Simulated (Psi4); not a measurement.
# NaI (Sodium Iodide) at wB97X-D/def2-QZVPD (core potential, sweep point 6)

What is the vertical singlet–triplet gap of NaI (Sodium Iodide) at wB97X-D/def2-QZVPD (core potential, sweep point 6)? Input form: a Python script.

The results are computed with Psi4 1.11.

**1. Starting point**

NaI: 2 atoms, total charge 0, spin state singlet. SMILES: `[Na][I]`. The shape comes from GFN2-xTB, which is rough for such elements, and wasn't checked as a minimum.

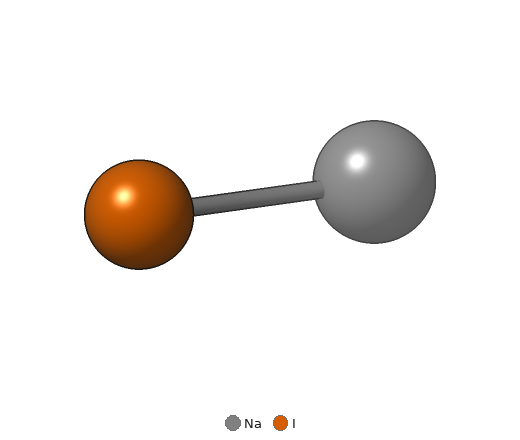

The structure, seen from a chosen angle (sodium grey, iodine orange).

**2. The energy at wB97X-D/def2-QZVPD (core potential, sweep point 6)**

File ina.py:

```python
import psi4

psi4.set_memory('1600 MB')
psi4.set_num_threads(1)
psi4.core.set_output_file('psi4.out', False)

m = psi4.geometry("""
Na     0.000000     0.000000     0.000000
I      0.000000     0.000000     2.803120
symmetry c1
""")

options = {'basis': 'def2-QZVPD', 'puream': True, 'scf_type': 'pk', 'dft_radial_points': 99, 'dft_spherical_points': 590}
psi4.set_options(options)

result = psi4.energy('wb97x-d', molecule=m)
print(f'wb97x-d energy: {result:.10f} Eh')
for k, v in sorted(psi4.core.scalar_variables().items()):
    print(f'{k:45s} {v:18.10f}')
```

Launch:

```console
$ python ina.py
```

psi4.out:

```text
[...]
    !!!  WARNING: ECP capability is in beta. Please check occupations closely.  !!!
[...]
  Running in c1 symmetry.
[...]
  Nuclear repulsion =   51.914913715520569
[...]
  Multiplicity = 1
[...]
  Nalpha       = 18
  Nbeta        = 18
[...]
    Number of basis functions: 137
[...]
   @RKS iter   1:  -459.55303751011417   -2.13488e+00   8.47602e-03 DIIS/ADIIS
[...]
   @RKS iter   9:  -460.15710972873381   -1.33296e-07   4.47131e-07 DIIS
[...]
    Orbital Energies [Eh]
    ---------------------
    Doubly Occupied:
       1A    -38.666208     2A     -6.867325     3A     -4.880791
       4A     -4.878968     5A     -4.878968     6A     -2.381554
       7A     -1.915871     8A     -1.915185     9A     -1.915185
      10A     -1.913595    11A     -1.913592    12A     -1.299932
      13A     -1.299932    14A     -1.298149    15A     -0.690048
      16A     -0.296081    17A     -0.277093    18A     -0.277093
[...]
  @RKS Final Energy:  -460.15710972873381
   => Energetics <=
    Nuclear Repulsion Energy =             51.9149137155205693
    One-Electron Energy =                -851.5725143867008455
    Two-Electron Energy =                 365.4229727232480514
    DFT Exchange-Correlation Energy =     -25.9212311560027864
    Empirical Dispersion Energy =          -0.0012506247988244
    VV10 Nonlocal Energy =                  0.0000000000000000
    Total Energy =                       -460.1571097287338148
[...]
 Multipole Moments:
 ------------------------------------------------------------------------------------
     Multipole            Electronic (a.u.)      Nuclear  (a.u.)        Total (a.u.)
 ------------------------------------------------------------------------------------
 L = 1.  Multiply by 2.5417464519 to convert [e a0] to [Debye]
 Dipole X            :          0.0000080            0.0000000            0.0000080
 Dipole Y            :          0.0000077            0.0000000            0.0000077
 Dipole Z            :         25.1906528          -29.0206525           -3.8299997
 Magnitude           :                                                    3.8299997
[...]
```

Standard output:

```text
wb97x-d energy: -460.1571097287 Eh
CURRENT ENERGY                                   -460.1571097287
CURRENT REFERENCE ENERGY                         -460.1571097287
DD SOLVATION ENERGY                                 0.0000000000
DFT FUNCTIONAL TOTAL ENERGY                      -460.1558591039
DFT TOTAL ENERGY                                 -460.1571097287
DFT VV10 ENERGY                                     0.0000000000
DFT XC ENERGY                                     -25.9212311560
DISPERSION CORRECTION ENERGY                       -0.0012506248
GRID ELECTRONS ALPHA                               17.9999997040
GRID ELECTRONS BETA                                17.9999997040
GRID ELECTRONS TOTAL                               35.9999994080
NUCLEAR REPULSION ENERGY                           51.9149137155
ONE-ELECTRON ENERGY                              -851.5725143867
PCM POLARIZATION ENERGY                             0.0000000000
PE ENERGY                                           0.0000000000
SCF ITERATION ENERGY                             -460.1571097287
SCF ITERATIONS                                      9.0000000000
SCF TOTAL ENERGY                                 -460.1571097287
TWO-ELECTRON ENERGY                               365.4229727232
WB97X-D DISPERSION CORRECTION ENERGY               -0.0012506248
XC GRID RADIAL POINTS                              99.0000000000
XC GRID SPHERICAL POINTS                          590.0000000000
XC GRID TOTAL POINTS                           113016.0000000000
```

Run time: 17 s. Hardware: 1 thread of AMD EPYC 9R45 (Zen 5), shared host; peak memory 1.2 GiB.

**3. The triplet at the same level**

File calc.py:

```python
import psi4

psi4.set_memory(1600000000)
psi4.set_num_threads(1)
psi4.core.set_output_file('run.log', False)

mol = psi4.geometry("""
0 3
Na     0.000000     0.000000     0.000000
I      0.000000     0.000000     2.803120
symmetry c1
""")

psi4.set_options({
    'basis': 'def2-QZVPD',
    'reference': 'uks',
    'puream': True,
    'scf_type': 'pk',
    'dft_radial_points': 99,
    'dft_spherical_points': 590,
    'maxiter': 150,
})

E, wfn = psi4.energy("wb97x-d", return_wfn=True)
print(f'total energy {E:.8f} hartree = {E * 27.211386:.5f} eV')
```

Launch:

```console
$ python calc.py
```

run.log:

```text
[...]
    !!!  WARNING: ECP capability is in beta. Please check occupations closely.  !!!
[...]
  Running in c1 symmetry.
[...]
  Nuclear repulsion =   51.914913715520569
[...]
  Multiplicity = 3
[...]
  Nalpha       = 19
  Nbeta        = 17
[...]
    Number of basis functions: 137
[...]
   @UKS iter   1:  -459.51031947610414   -2.09216e+00   7.39913e-03 DIIS/ADIIS
[...]
   @UKS iter  12:  -460.01800119263163   -4.62189e-07   8.00010e-07 DIIS
[...]
   @S^2 Observed:                2.002891644E+00
[...]
    Orbital Energies [Eh]
    ---------------------
    Alpha Occupied:
       1A    -38.615869     2A     -7.024445     3A     -5.048811
       4A     -5.030528     5A     -5.029840     6A     -2.329715
       7A     -2.081362     8A     -2.076656     9A     -2.075996
      10A     -2.061336    11A     -2.061230    12A     -1.248277
      13A     -1.247604    14A     -1.247361    15A     -0.848053
      16A     -0.446392    17A     -0.420404    18A     -0.406349
      19A     -0.157666
    Alpha Virtual:
      20A      0.016273    21A      0.017550    22A      0.020423
      23A      0.042339    24A      0.044505    25A      0.046284
[...]
  @UKS Final Energy:  -460.01800119263163
   => Energetics <=
    Nuclear Repulsion Energy =             51.9149137155205693
    One-Electron Energy =                -848.2814729393425068
    Two-Electron Energy =                 362.1898289813264000
    DFT Exchange-Correlation Energy =     -25.8400203253372780
    Empirical Dispersion Energy =          -0.0012506247988244
    VV10 Nonlocal Energy =                  0.0000000000000000
    Total Energy =                       -460.0180011926316297
[...]
 Multipole Moments:
 ------------------------------------------------------------------------------------
     Multipole            Electronic (a.u.)      Nuclear  (a.u.)        Total (a.u.)
 ------------------------------------------------------------------------------------
 L = 1.  Multiply by 2.5417464519 to convert [e a0] to [Debye]
 Dipole X            :          0.0049416            0.0000000            0.0049416
 Dipole Y            :          0.0008952            0.0000000            0.0008952
 Dipole Z            :         30.5630589          -29.0206525            1.5424065
 Magnitude           :                                                    1.5424146
[...]
```

The script printed:

```text
total energy -460.01800119 hartree = -12517.72740 eV
```

Wall time 26 s (1 thread of AMD EPYC 9R45 (Zen 5), shared host); peak memory 1.2 GiB.

**4. Results**

Level: wB97X-D/def2-QZVPD (core potential, sweep point 6).

| quantity | value |
| --- | --- |
| singlet: total energy | -460.15711 Eh |
| singlet: dipole moment | 9.73 D |
| singlet: HOMO energy | -7.54 eV |
| singlet: LUMO energy | -0.58 eV |
| singlet: HOMO–LUMO gap | 6.96 eV |
| singlet: dispersion energy | -3.28 kJ/mol |
| triplet: total energy | -460.01800 Eh |
| triplet: dipole moment | 3.92 D |
| triplet: HOMO energy (highest over α and β) | -4.29 eV |
| triplet: dispersion energy | -3.28 kJ/mol |
| triplet: ⟨S²⟩ | 2.003 |
| vertical energy of the triplet above the singlet | 3.785 eV |

At this shape the triplet lies 3.79 eV (365 kJ/mol) above the singlet.
